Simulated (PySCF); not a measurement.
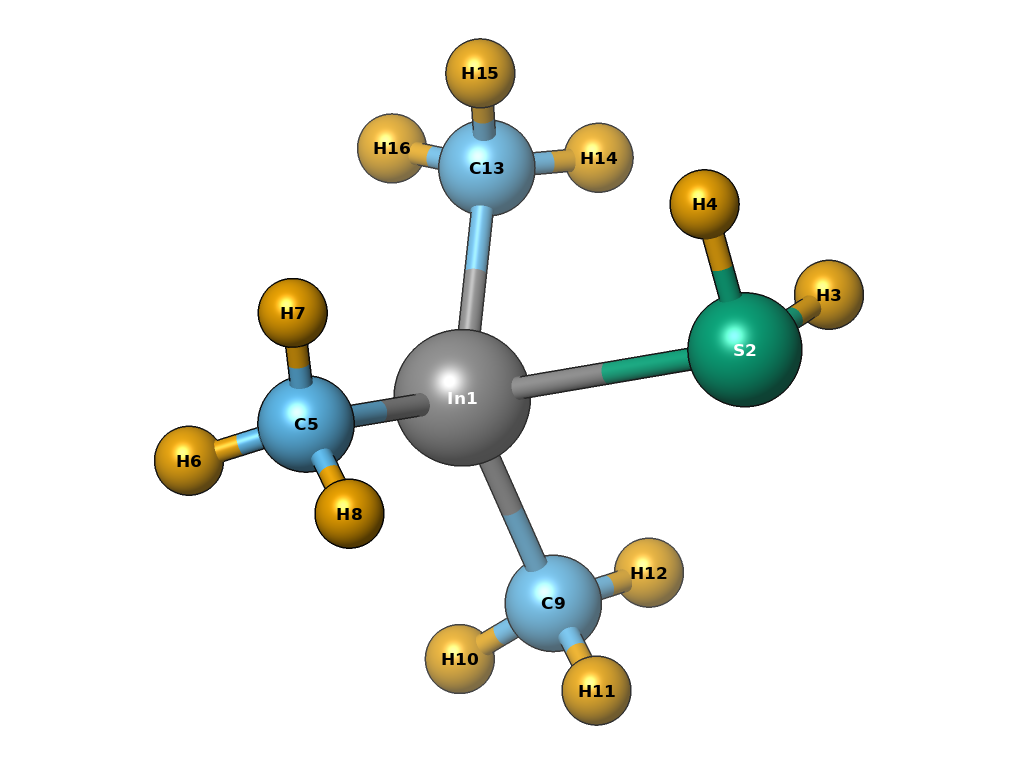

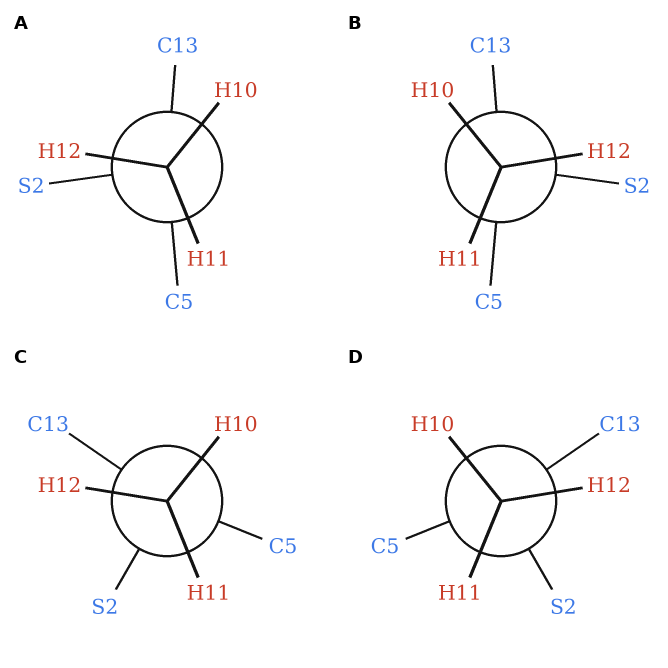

Depth is shown by fading: the farther an atom, the more it takes the colour of the background. Bonds that would overlap in a projection are set slightly apart. The geometry was computed by an optimisation with PBE0-D3(BJ)/def2-SVP. No frequency run is at hand to confirm it as a minimum.

Which Newman projection shows the view along C9–In1, with C9 in front?

Answer. C. The torsion angle H10–C9–In1–S2 is 171°, antiperiplanar (anti).

Timing: the PBE0-D3(BJ)/def2-SVP geometry optimisation behind this took 5 min of wall time on one thread of Intel Xeon at 2.5 GHz. Shared host.
